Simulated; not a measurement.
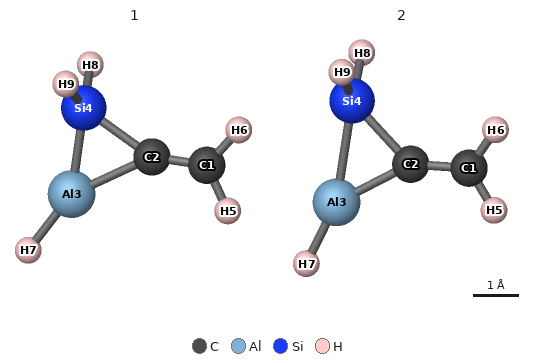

Two geometries of C$_{2}$H$_{5}$AlSi, drawn at one scale. One is the start of a relaxation, the other its converged end. The picture is a ball-and-stick view, seen at a tilt.

Level of theory: RKS B3LYP-D4/def2-SVP. Set-up: no spin polarisation; force threshold 0.015 eV/Å; at most 40 steps.

Q: Which geometry has the lower energy?

A: Structure 2 is the relaxed one. The run was meant to prepare an end point of a later path (torsion) calculation, from a guessed geometry; whether the relaxed structure still is that end point isn't judged here. The largest move after the best rigid fit is that of H7, 0.39 Å. Largest moves by element: H 0.39 Å, C 0.26 Å, Al 0.19 Å, Si 0.17 Å. Near-neighbour distances that change, for instance: Al3–Si4 2.012 → 2.367 Å, C2–Al3 2.067 → 1.937 Å, C1–C2 1.265 → 1.343 Å, Al3–H7 1.646 → 1.584 Å. Bond angles that change, for instance: C1–C2–Si4 151.9° → 134.6°, Al3–C2–Si4 61.1° → 75.4°, C2–Si4–Al3 64.0° → 52.4°. The energy falls by 1.548 eV in 8 accepted moves (10 points after the start). The largest force component goes from 5.2 to 0.0092 eV/Å. The line search rejected the trial steps at points 3, 7 of the run, counted from 0. Cost: 31 s on 1 thread of Intel(R) Xeon(R) Platinum 8488C (Sapphire Rapids), on a shared host, peak memory 0.19 GiB.
